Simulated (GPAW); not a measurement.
**Property calculation of SiPH$_{4}$Cl (charge +1)**

- system: SiPH$_{4}$Cl, charge +1, multiplicity 2, SMILES [PH2+][SiH2]Cl
- method: HF (EXX)/plane waves, UKS, scalar-relativistic datasets (GPAW 26.7.0)

The geometry comes from this level: GFN2-xTB.

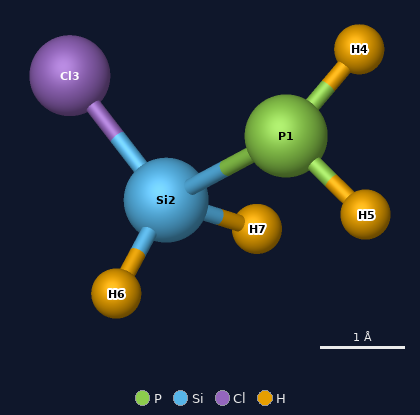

Figure 1. The structure as given in the input (ball-and-stick view, seen at a tilt; atoms are numbered from 1 in the order of the input).

## Key numbers

```csv
quantity,value
outcome,converged
energy relative to the program's reference atoms,20.9499 eV
hardware,"1 thread of Arm Neoverse V1, 24 GiB of memory available, shared host"
wall time,7.6 min
peak memory,1.1 GiB
```

## The input (mol.py)
```python
from ase.io.zmatrix import parse_zmatrix
from gpaw import GPAW, PW

# Structure
zmat = """
P
Si 1 r2
Cl 2 r3 1 a3
H 1 r4 2 a4 3 d4
H 1 r5 4 a5 2 d5
H 2 r6 3 a6 1 d6
H 2 r7 6 a7 3 d7
"""
values = dict(r2=2.422418, r3=1.960537, a3=108.01593, r4=1.391203, a4=116.89961, d4=-62.18011, r5=1.390753, a5=97.62733, d5=120.66212, r6=1.455566, a6=118.50189, d6=109.12366, r7=1.461663, a7=115.49284, d7=-145.35041)
system = parse_zmatrix(zmat, defs=values)
system.set_cell([13.0, 13.0, 13.0])
system.center()
system.set_initial_magnetic_moments([1.0, 0.0, 0.0, 0.0, 0.0, 0.0, 0.0])

# DFT calculator
calculator = GPAW(mode=PW(520),
                  xc='EXX',
                  charge=1,
                  occupations={'name': 'fermi-dirac', 'width': 0.0, 'fixmagmom': True},
                  maxiter=80,
                  symmetry='off',
                  txt='mol.txt')
system.calc = calculator

energy = system.get_potential_energy()
print(f'Energy                  {energy:.5f} eV')
```

Launched with:
```bash
OMP_NUM_THREADS=1 python mol.py
```

## Output
```
Energy                  20.94987 eV
```
